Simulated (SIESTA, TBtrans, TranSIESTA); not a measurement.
# Transport through 7 atomic layers of CdS(001), S-terminated, between Ag(100) leads (relaxed at zero bias, lead layers held), part 3 of 3

A study of how the conductance of 7 atomic layers of CdS(001), S-terminated, between Ag(100) leads (relaxed at zero bias, lead layers held) changes with the level of theory. The current runs along the third cell vector; the first and last atoms are layers of the leads.

SIESTA 5.4.2, TranSIESTA 5.4.2 and TBtrans 5.4.2; PBE, numerical atomic orbitals (DZP), PseudoDojo norm-conserving files converted to PSML; other levels are named step by step (the session's first sound run).

So far, transmission at the Fermi level: step 5 (T(E) at 0 V) 0.00904. Also open channels of the lead: step 5 1.84.

## Step 7: T(E) at 0 V, case periodic cell

This step: PBE, numerical atomic orbitals (DZP), PseudoDojo norm-conserving files converted to PSML; Hamiltonian of the periodic cell between leads' self-energies (TBtrans 5.4.2).

File TBT.fdf:

```
TS.Voltage 0 eV
TBT.HS DEV.TSHS
%block TBT.k
  12 0 0 0.0
  0 12 0 0.0
  0 0 1 0.0
%endblock TBT.k
%block TBT.Contour.line
  from -0.62 eV to 0.62 eV
  delta 0.04 eV
  method mid-rule
%endblock TBT.Contour.line
TBT.T.Bulk true
TBT.DOS.Gf true
TBT.T.Eig 0
TBT.Elecs.Eta 0.0001 eV
%include DEV.fdf
```

On the command line:

```
$ OMP_NUM_THREADS=1 mpirun -n 4 tbtrans TBT.fdf > periodic.tbt0.out
```

What it wrote:

```text
[set-up: chosen lines alone; mixer, timer, moment and ruler lines and repeats of a warning are left out throughout]
                           *  WELCOME TO TBtrans  *
reinit: Reading from file TBT.fdf
reinit: System Label: DEV
tbt: Number of transport k-points = 74
tbt: Electronic temperature (reference)             =  300.0000 K
tbt: No applied bias
tbt:           >> Electrodes <<
tbt: >> Left
tbt:   Chemical shift                               =    0.000000 eV
tbt:   Electronic temperature                       =  300.000000 K
[...]
tbt:   Electronic temperature                       =  300.000000 K
tbt:   Electrode self-energy imaginary Eta          =  0.1000E-03 eV
ts:              >> TBtrans contour <<
 Left principal cell is perfect!
 Right principal cell is perfect!
Region (17): [A]-device
  [ 9 -- 25 ]
  [ 1 -- 8 ]
  [ 9 -- 14 ]
  [ 26 -- 33 ]
  [ 19 -- 25 ]
Region (4): [TRI] device region
tbt: [memory] sum of electrode and sparse: 11.210 MB
tbt: Estimated file size of DEV.TBT.nc: 5.312 MB
[...]
Currents (ensure entire Fermi function window):
Left -> Right, V [V] / I [A]:  0.00000     V /  0.00000     A
Left -> Right, V [V] / P [W]:  0.00000     V /  0.00000     W
```

The job ended after 3.9 min (4 MPI ranks of Arm Neoverse V2, shared host; peak memory 0.22 GiB).

One spin. Table of transmission by energy, zero at the Fermi level:

```tsv
energy (eV)	transmission
-0.600	0.0104
-0.520	0.00959
-0.440	0.00900
-0.400	0.00878
-0.320	0.00846
-0.240	0.00828
-0.160	0.00824
-0.120	0.00826
-0.040	0.00841
0.000	0.00854
0.040	0.00870
0.120	0.00914
0.160	0.00944
0.240	0.0105
0.320	0.0117
0.400	0.0134
0.440	0.0145
0.520	0.0169
0.600	0.0201
```

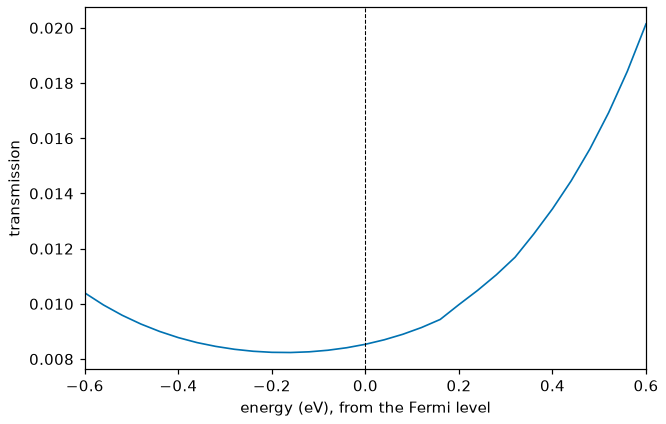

Transmission against energy.

The conductance is 0.00856 G0, 5.6 % under that of the case PBE, DZP. The thermopower is negative, since T(E) rises through the Fermi level. By hand: Mott's formula S = −(π²k²T/3e) d ln T/dE has the factor 7.33 µV/K × eV at 300 K; T(−0.05 eV) = 0.008388 and T(+0.05 eV) = 0.008748 give a slope of 0.420 per eV and S ≈ -3.08 µV/K, against -3.13 from the full integral. Per area that is a resistance of 0.260 Ω µm².

## Step 8: Self-consistent junction, 0 V, case basis SZP, periodic cell

This step: PBE, numerical atomic orbitals (SZP), PseudoDojo norm-conserving files converted to PSML; periodic run of the junction (SIESTA 5.4.2).

Changed here: basis SZP, periodic cell. A smaller basis is cheaper as a rule and a larger one more complete; the conductance shows what that is worth. The electrode was run again at this level first.

File DEV.fdf:

```
SystemLabel DEV
NumberOfAtoms 33
NumberOfSpecies 3
%block ChemicalSpeciesLabel
  1 47 Ag
  2 16 S
  3 48 Cd
%endblock ChemicalSpeciesLabel
LatticeConstant 1.0 Ang
%block LatticeVectors
  4.150000 0.000000 0.000000
  0.000000 4.150000 0.000000
  0.000000 0.000000 36.972316
%endblock LatticeVectors
AtomicCoordinatesFormat Ang
%block AtomicCoordinatesAndAtomicSpecies
  0.000000 0.000000 1.037500 1
  2.075000 2.075000 1.037500 1
  2.075000 0.000000 3.112500 1
  0.000000 2.075000 3.112500 1
  0.000000 0.000000 5.187500 1
  2.075000 2.075000 5.187500 1
  2.075000 0.000000 7.262500 1
  0.000000 2.075000 7.262500 1
  -0.000000 0.000000 9.308932 1
  2.075000 2.075000 9.309625 1
  2.075000 -0.000000 11.270826 1
  -0.000000 2.075000 11.455476 1
  -0.000000 -0.000000 13.049469 2
  2.075000 0.000000 14.558235 3
  2.075000 2.075000 16.003051 2
  -0.000000 2.075000 17.448059 3
  0.000000 0.000000 18.895066 2
  2.075000 -0.000000 20.338883 3
  2.075000 2.075000 21.847776 2
  2.075000 -0.000000 23.628191 1
  -0.000000 2.075000 23.445050 1
  0.000000 -0.000000 25.595413 1
  2.075000 2.075000 25.596238 1
  2.075000 0.000000 27.661625 1
  0.000000 2.075000 27.662085 1
  0.000000 0.000000 29.709816 1
  2.075000 2.075000 29.709816 1
  2.075000 0.000000 31.784816 1
  0.000000 2.075000 31.784816 1
  0.000000 0.000000 33.859816 1
  2.075000 2.075000 33.859816 1
  2.075000 0.000000 35.934816 1
  0.000000 2.075000 35.934816 1
%endblock AtomicCoordinatesAndAtomicSpecies
XC.Functional GGA
XC.Authors PBE
PAO.BasisSize SZP
PAO.EnergyShift 0.01 Ry
PAO.SplitNorm 0.15
Mesh.Cutoff 300 Ry
ElectronicTemperature 300 K
Spin non-polarized
MaxSCFIterations 200
SCF.MustConverge true
SCF.DM.Tolerance 0.0001
SCF.H.Tolerance 0.001 eV
SCF.Mixer.Method Pulay
SCF.Mixer.Weight 0.05
SCF.Mixer.History 10
WriteMullikenPop 1
%block kgrid.MonkhorstPack
  6 0 0 0.0
  0 6 0 0.0
  0 0 2 0.0
%endblock kgrid.MonkhorstPack
%block TS.Elecs
  Left
  Right
%endblock TS.Elecs
%block TS.Elec.Left
  HS ELEC.TSHS
  DM-init bulk
  chemical-potential Left
  semi-inf-direction -A3
  electrode-position 1
  bulk true
  Eta 0.0001 eV
  Out-of-core true
  tbt.Out-of-core false
%endblock TS.Elec.Left
%block TS.Elec.Right
  HS ELEC.TSHS
  DM-init bulk
  chemical-potential Right
  semi-inf-direction +A3
  electrode-position end -1
  bulk true
  Eta 0.0001 eV
  Out-of-core true
  tbt.Out-of-core false
%endblock TS.Elec.Right
%block TS.ChemPots
  Left
  Right
%endblock TS.ChemPots
%block TS.ChemPot.Left
  mu V/2
  contour.eq
    begin
      C-Left
      T-Left
    end
%endblock TS.ChemPot.Left
%block TS.Contour.C-Left
  part circle
  from -130.0 eV + V/2 to -10 kT + V/2
  points 40
  method g-legendre
%endblock TS.Contour.C-Left
%block TS.Contour.T-Left
  part tail
  from prev to inf
  points 10
  method g-fermi
%endblock TS.Contour.T-Left
%block TS.ChemPot.Right
  mu -V/2
  contour.eq
    begin
      C-Right
      T-Right
    end
%endblock TS.ChemPot.Right
%block TS.Contour.C-Right
  part circle
  from -130.0 eV - V/2 to -10 kT - V/2
  points 40
  method g-legendre
%endblock TS.Contour.C-Right
%block TS.Contour.T-Right
  part tail
  from prev to inf
  points 10
  method g-fermi
%endblock TS.Contour.T-Right
TS.Elecs.Neglect.Principal true
TS.Contours.Eq.Pole 2.5 eV
%block TS.Contours.nEq
  neq
%endblock TS.Contours.nEq
%block TS.Contour.nEq.neq
  part line
  from -|V|/2 - 5 kT to |V|/2 + 5 kT
  delta 0.02 eV
  method mid-rule
%endblock TS.Contour.nEq.neq
Diag.ParallelOverK true
SaveElectrostaticPotential true
DM.UseSaveDM true
SolutionMethod diagon
TS.HS.Save true
```

On the command line:

```
$ OMP_NUM_THREADS=1 mpirun -n 4 siesta DEV.fdf > szp.scf0.out
```

What it wrote:

```text
[...]
initatomlists: Number of atoms, orbitals, and projectors:     33   413   594
siesta: k-grid: Number of k-points = 46
Attempting to read DM from file... Failed...
InitMesh: MESH = 48 x 48 x 400 = 921600
[...]
iscf     Eharris(eV)        E_KS(eV)     FreeEng(eV)     dDmax    Ef(eV) dHmax(eV)
[...]
scf:   23  -125149.667957  -125149.667960  -125149.688048  0.000085 -2.410383  0.003446
   scf:   24  -125149.667954  -125149.667957  -125149.688050  0.000095 -2.410625  0.002983
   scf:   25  -125149.667950  -125149.667954  -125149.688051  0.000088 -2.410785  0.001169
   scf:   26  -125149.667950  -125149.667952  -125149.688051  0.000014 -2.410832  0.000998
[...]
SCF Convergence by DM+H criterion
max |DM_out - DM_in|         :     0.0000137796
max |H_out - H_in|      (eV) :     0.0009982348
SCF cycle converged after 26 iterations
siesta:         Total = -125149.667952
siesta:         Fermi =      -2.410832
Job completed
```

Elapsed: 2.1 min, on 4 MPI ranks; peak memory 1.1 GiB.

Counted from each run's Fermi level, the end layer's on-site energies lie 0.016 eV from those of the bulk electrode, a small step on average.

## Step 9: Transmission at zero bias, case basis SZP, periodic cell

This step: PBE, numerical atomic orbitals (SZP), PseudoDojo norm-conserving files converted to PSML; Hamiltonian of the periodic cell between leads' self-energies (TBtrans 5.4.2).

TBT.fdf is that of step 7.

On the command line:

```
$ OMP_NUM_THREADS=1 mpirun -n 4 tbtrans TBT.fdf > szp.tbt0.out
```

What it wrote:

```text
[set-up: chosen lines alone; mixer, timer, moment and ruler lines and repeats of a warning are left out throughout]
                           *  WELCOME TO TBtrans  *
reinit: Reading from file TBT.fdf
reinit: System Label: DEV
tbt: Number of transport k-points = 74
tbt: Electronic temperature (reference)             =  300.0000 K
tbt: No applied bias
tbt:           >> Electrodes <<
tbt: >> Left
tbt:   Chemical shift                               =    0.000000 eV
tbt:   Electronic temperature                       =  300.000000 K
[...]
tbt:   Electronic temperature                       =  300.000000 K
tbt:   Electrode self-energy imaginary Eta          =  0.1000E-03 eV
ts:              >> TBtrans contour <<
 Left principal cell is perfect!
 Right principal cell is perfect!
Region (17): [A]-device
  [ 9 -- 25 ]
  [ 1 -- 8 ]
  [ 9 -- 14 ]
  [ 26 -- 33 ]
  [ 19 -- 25 ]
Region (4): [TRI] device region
tbt: [memory] sum of electrode and sparse: 6.821 MB
tbt: Estimated file size of DEV.TBT.nc: 3.648 MB
[...]
Currents (ensure entire Fermi function window):
Left -> Right, V [V] / I [A]:  0.00000     V /  0.00000     A
Left -> Right, V [V] / P [W]:  0.00000     V /  0.00000     W
```

Wall time 80 s (4 MPI ranks); peak memory 0.2 GiB.

One spin. The transmission by energy, zero at the Fermi level:

```tsv
energy (eV)	transmission
-0.600	0.00814
-0.480	0.00720
-0.320	0.00645
-0.200	0.00616
-0.080	0.00607
0.000	0.00610
0.080	0.00622
0.200	0.00657
0.320	0.00745
0.480	0.00923
0.600	0.0112
```

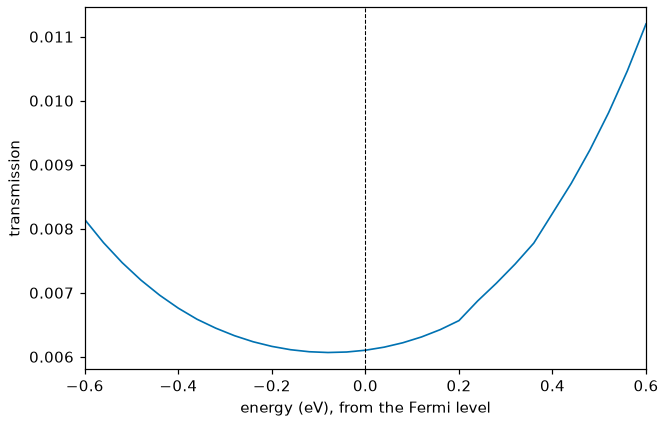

Transmission, plotted against energy.

The conductance is 0.00612 G0, 33 % under that of the case PBE, DZP. Per area that is a resistance of 0.363 Ω µm².

## Step 10: The junction at zero bias, case functional LDA, periodic cell

This step: LDA, numerical atomic orbitals (DZP), PseudoDojo norm-conserving files converted to PSML; periodic run of the junction (SIESTA 5.4.2).

Changed here: functional LDA, periodic cell. The functional moves the levels of the channel against the Fermi level. The electrode was run again at this level first.

DEV.fdf, as its differences from that of step 8:

```diff
@@ -50,5 +50,5 @@
 %endblock AtomicCoordinatesAndAtomicSpecies
-XC.Functional GGA
-XC.Authors PBE
-PAO.BasisSize SZP
+XC.Functional LDA
+XC.Authors PW92
+PAO.BasisSize DZP
 PAO.EnergyShift 0.01 Ry
```

On the command line:

```
$ OMP_NUM_THREADS=1 mpirun -n 4 siesta DEV.fdf > lda.scf0.out
```

What it wrote:

```text
[...]
initatomlists: Number of atoms, orbitals, and projectors:     33   603   594
siesta: k-grid: Number of k-points = 46
Attempting to read DM from file... Failed...
InitMesh: MESH = 48 x 48 x 400 = 921600
[...]
iscf     Eharris(eV)        E_KS(eV)     FreeEng(eV)     dDmax    Ef(eV) dHmax(eV)
[...]
scf:   23  -125130.561757  -125130.561758  -125130.584511  0.000175 -2.811760  0.001839
   scf:   24  -125130.561761  -125130.561759  -125130.584511  0.000068 -2.811728  0.001144
   scf:   25  -125130.561759  -125130.561759  -125130.584511  0.000019 -2.811778  0.001125
   scf:   26  -125130.561759  -125130.561759  -125130.584512  0.000033 -2.811736  0.000552
[...]
SCF Convergence by DM+H criterion
max |DM_out - DM_in|         :     0.0000327191
max |H_out - H_in|      (eV) :     0.0005517093
SCF cycle converged after 26 iterations
siesta:         Total = -125130.561759
siesta:         Fermi =      -2.811736
Job completed
```

Elapsed: 5.8 min, on 4 MPI ranks; peak memory 1.3 GiB.

Counted from each run's Fermi level, the end layer's on-site energies lie 0.023 eV from those of the bulk electrode, a small step on average.

## Step 11: Transmission at zero bias, case functional LDA, periodic cell

This step: LDA, numerical atomic orbitals (DZP), PseudoDojo norm-conserving files converted to PSML; Hamiltonian of the periodic cell between leads' self-energies (TBtrans 5.4.2).

TBT.fdf is that of step 9.

On the command line:

```
$ OMP_NUM_THREADS=1 mpirun -n 4 tbtrans TBT.fdf > lda.tbt0.out
```

What it wrote:

```text
[set-up: chosen lines alone; mixer, timer, moment and ruler lines and repeats of a warning are left out throughout]
                           *  WELCOME TO TBtrans  *
reinit: Reading from file TBT.fdf
reinit: System Label: DEV
tbt: Number of transport k-points = 74
tbt: Electronic temperature (reference)             =  300.0000 K
tbt: No applied bias
tbt:           >> Electrodes <<
tbt: >> Left
tbt:   Chemical shift                               =    0.000000 eV
tbt:   Electronic temperature                       =  300.000000 K
[...]
tbt:   Electronic temperature                       =  300.000000 K
tbt:   Electrode self-energy imaginary Eta          =  0.1000E-03 eV
ts:              >> TBtrans contour <<
 Left principal cell is perfect!
 Right principal cell is perfect!
Region (17): [A]-device
  [ 9 -- 25 ]
  [ 1 -- 8 ]
  [ 9 -- 14 ]
  [ 26 -- 33 ]
  [ 19 -- 25 ]
Region (4): [TRI] device region
tbt: [memory] sum of electrode and sparse: 10.714 MB
tbt: Estimated file size of DEV.TBT.nc: 5.312 MB
[...]
Currents (ensure entire Fermi function window):
Left -> Right, V [V] / I [A]:  0.00000     V /  0.00000     A
Left -> Right, V [V] / P [W]:  0.00000     V /  0.00000     W
```

The job ended after 4.1 min (4 MPI ranks; peak memory 0.22 GiB).

One spin. Table of transmission by energy, zero at the Fermi level:

```tsv
energy (eV)	transmission
-0.600	0.0153
-0.520	0.0140
-0.400	0.0127
-0.320	0.0122
-0.240	0.0119
-0.120	0.0119
-0.040	0.0121
0.000	0.0123
0.040	0.0125
0.120	0.0132
0.240	0.0154
0.320	0.0174
0.400	0.0200
0.520	0.0254
0.600	0.0303
```

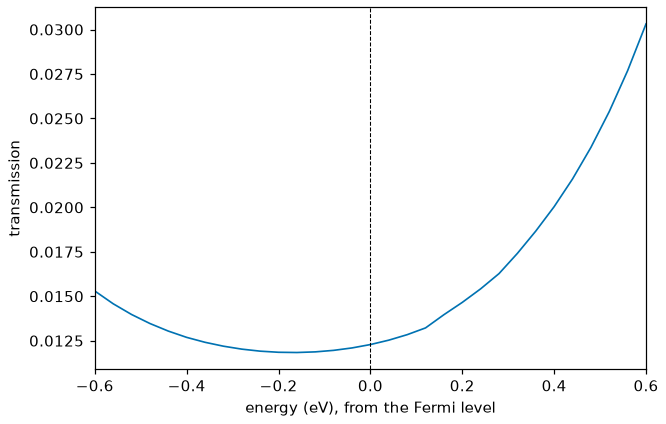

Transmission, plotted against energy.

The conductance is 0.0123 G0, 36 % over that of the case PBE, DZP. The thermopower is negative, since T(E) rises through the Fermi level. Per area that is a resistance of 0.180 Ω µm².

## Step 12: The junction at zero bias

This step: PBE, numerical atomic orbitals (DZP), PseudoDojo norm-conserving files converted to PSML; periodic run of the junction (SIESTA 5.4.2).

 The transverse mesh named in this case acts in the transmission step alone.

DEV.fdf, as its differences from that of step 10:

```diff
@@ -50,4 +50,4 @@
 %endblock AtomicCoordinatesAndAtomicSpecies
-XC.Functional LDA
-XC.Authors PW92
+XC.Functional GGA
+XC.Authors PBE
 PAO.BasisSize DZP
```

On the command line:

```
$ OMP_NUM_THREADS=1 mpirun -n 4 siesta DEV.fdf > dense.scf0.out
```

What it wrote:

```text
[...]
initatomlists: Number of atoms, orbitals, and projectors:     33   603   594
siesta: k-grid: Number of k-points = 46
Attempting to read DM from file... Failed...
InitMesh: MESH = 48 x 48 x 400 = 921600
[...]
iscf     Eharris(eV)        E_KS(eV)     FreeEng(eV)     dDmax    Ef(eV) dHmax(eV)
[...]
scf:   22  -125157.235818  -125157.235830  -125157.258573  0.000599 -2.409114  0.002626
   scf:   23  -125157.235831  -125157.235830  -125157.258573  0.000047 -2.409216  0.002106
   scf:   24  -125157.235836  -125157.235833  -125157.258574  0.000058 -2.409180  0.001328
   scf:   25  -125157.235835  -125157.235834  -125157.258574  0.000027 -2.409148  0.000959
[...]
SCF Convergence by DM+H criterion
max |DM_out - DM_in|         :     0.0000268498
max |H_out - H_in|      (eV) :     0.0009591584
SCF cycle converged after 25 iterations
siesta:         Total = -125157.235834
siesta:         Fermi =      -2.409148
Job completed
```

The job ended after 6.2 min (4 MPI ranks; peak memory 1.3 GiB).

Counted from each run's Fermi level, the end layer's on-site energies lie 0.021 eV from those of the bulk electrode, a small step on average.

## Step 13: T(E) at 0 V (run 2)

This step: PBE, numerical atomic orbitals (DZP), PseudoDojo norm-conserving files converted to PSML; Hamiltonian of the periodic cell between leads' self-energies (TBtrans 5.4.2).

TBT.fdf, as its differences from that of step 11:

```diff
@@ -3,4 +3,4 @@
 %block TBT.k
-  12 0 0 0.0
-  0 12 0 0.0
+  24 0 0 0.0
+  0 24 0 0.0
   0 0 1 0.0
```

On the command line:

```
$ OMP_NUM_THREADS=1 mpirun -n 4 tbtrans TBT.fdf > dense.tbt0.out
```

What it wrote:

```text
[set-up: chosen lines alone; mixer, timer, moment and ruler lines and repeats of a warning are left out throughout]
                           *  WELCOME TO TBtrans  *
reinit: Reading from file TBT.fdf
reinit: System Label: DEV
tbt: Number of transport k-points = 290
tbt: Electronic temperature (reference)             =  300.0000 K
tbt: No applied bias
tbt:           >> Electrodes <<
tbt: >> Left
tbt:   Chemical shift                               =    0.000000 eV
tbt:   Electronic temperature                       =  300.000000 K
[...]
tbt:   Electronic temperature                       =  300.000000 K
tbt:   Electrode self-energy imaginary Eta          =  0.1000E-03 eV
ts:              >> TBtrans contour <<
 Left principal cell is perfect!
 Right principal cell is perfect!
Region (17): [A]-device
  [ 9 -- 25 ]
  [ 1 -- 8 ]
  [ 9 -- 14 ]
  [ 26 -- 33 ]
  [ 19 -- 25 ]
Region (4): [TRI] device region
tbt: [memory] sum of electrode and sparse: 11.210 MB
tbt: Estimated file size of DEV.TBT.nc: 20.798 MB
[...]
Currents (ensure entire Fermi function window):
Left -> Right, V [V] / I [A]:  0.00000     V /  0.00000     A
Left -> Right, V [V] / P [W]:  0.00000     V /  0.00000     W
```

The job ended after 15 min (4 MPI ranks; peak memory 0.23 GiB).

One spin. Table of transmission by energy, zero at the Fermi level:

```tsv
energy (eV)	transmission
-0.600	0.0103
-0.520	0.00953
-0.400	0.00873
-0.320	0.00844
-0.240	0.00829
-0.120	0.00832
-0.040	0.00850
0.000	0.00864
0.040	0.00882
0.120	0.00930
0.240	0.0105
0.320	0.0118
0.400	0.0133
0.520	0.0166
0.600	0.0197
```

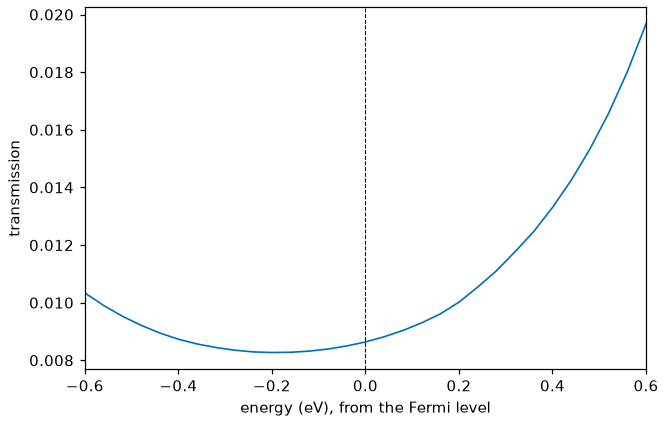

Transmission, plotted against energy.

The conductance is 0.00867 G0, 4.4 % under that of the case PBE, DZP. The thermopower is negative, since T(E) rises through the Fermi level. Per area that is a resistance of 0.256 Ω µm².

## Step 14: Levels compared

This step: transmission of one junction over levels of basis, functional and code, with cost (SIESTA post-processed).

The levels are set side by side. They share one geometry, unless a row names other leads, so they differ by the settings that each row names.

Times from shared hosts. Ladder, by row:

```tsv
level	program	T at E_F, sum over listed spins	conductance (G0)	r.m.s. of T(E) from the first row	core-minutes, all zero-bias steps
PBE, DZP	TBtrans	0.009036	0.009069	0	56.26
periodic cell	TBtrans	0.008536	0.008564	0.001487	39.53
basis SZP, periodic cell	TBtrans	0.006102	0.006118	0.005276	14.4
functional LDA, periodic cell	TBtrans	0.01228	0.01233	0.004283	41.03
periodic cell, transverse k mesh 24×24	TBtrans	0.008637	0.008666	0.001596	88.61
```

1e-10 stands for smaller values and for energies where a level's lead has no channel. The transmission by energy, zero at the Fermi level:

```tsv
energy (eV)	PBE, DZP	periodic cell	basis SZP, periodic cell	functional LDA, periodic cell	periodic cell, transverse k mesh …
-0.600	0.00955	0.0104	0.00814	0.0153	0.0103
-0.400	0.00843	0.00878	0.00676	0.0127	0.00873
-0.200	0.00830	0.00824	0.00616	0.0118	0.00827
0.000	0.00904	0.00854	0.00610	0.0123	0.00864
0.200	0.0111	0.00997	0.00657	0.0147	0.0100
0.400	0.0155	0.0134	0.00824	0.0200	0.0133
0.600	0.0240	0.0201	0.0112	0.0303	0.0197
```

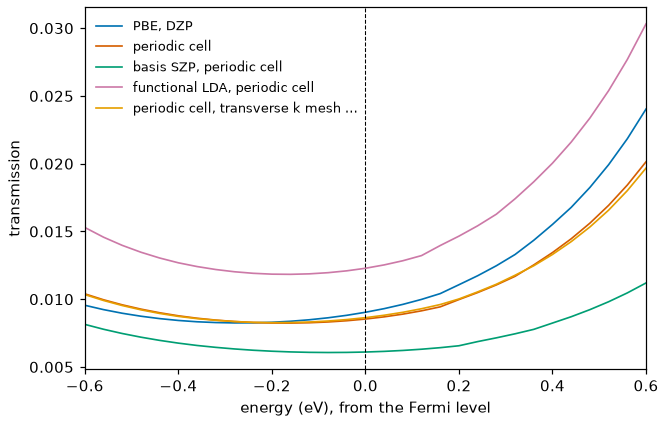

Transmission against energy.

## Step 15: What came out

```json
{
 "conductance, PBE, DZP": "0.00907 G₀",
 "conductance, periodic cell": "0.00856 G₀",
 "conductance, basis SZP, periodic cell": "0.00612 G₀",
 "conductance, functional LDA, periodic cell": "0.0123 G₀",
 "conductance, periodic cell, transverse k mesh 24×24": "0.00867 G₀",
 "largest force component left on a free atom in the relaxation shown, at its settings": "0.0673 eV/Å"
}
```

In words: The conductance is 0.00907 G0 by PBE, DZP and spans 0.00612 (basis SZP, periodic cell) to 0.0123 G0 (functional LDA, periodic cell) over the 5 levels of the ladder counted here; side tests aren't counted. So the choice decides the result. In the case PBE, DZP the junction passes 0.49 % of what the lead's channels allow. Among rungs that give a conductance the cost spans 14 to 89 core-minutes on shared hosts, where costs within about 30 % count as alike and the number of cycles enters too; among the ladder's rungs the cheapest within 10 % of the conductance by PBE, DZP is periodic cell, a match at the Fermi level that need not hold over the whole curve. T(E) is not on one transverse mesh throughout (12×12 and 24×24), so differences between cases hold the meshes' errors too. TranSIESTA warns that the electrodes have fewer than the 20 k-points along the current that it recommends. The first level has open boundaries; rungs on a periodic cell are best compared with each other, since against an open run the change of boundary enters too. The barrier is strained to the lead's lattice, with one termination and registry; semilocal functionals give it too small a gap. Of the session's 17 records, 4 are not shown: repeated electrode runs and relaxations, cycles of the same form as earlier ones, some side tests of settings, or summaries that rest on unsound runs.

[Logs are printed without paths, hosts, clocks, repeated set-up lines and the standing remarks that a program may print on its own settings, such as how far it seeks lower states.]

[Hosts, paths, dates, database ids (printed as entryN), source tags and the programs' standing remarks are cut or masked in the printed files.]

[The hand estimate by Mott's formula is printed only where it lies within 25 % of the full integral.]
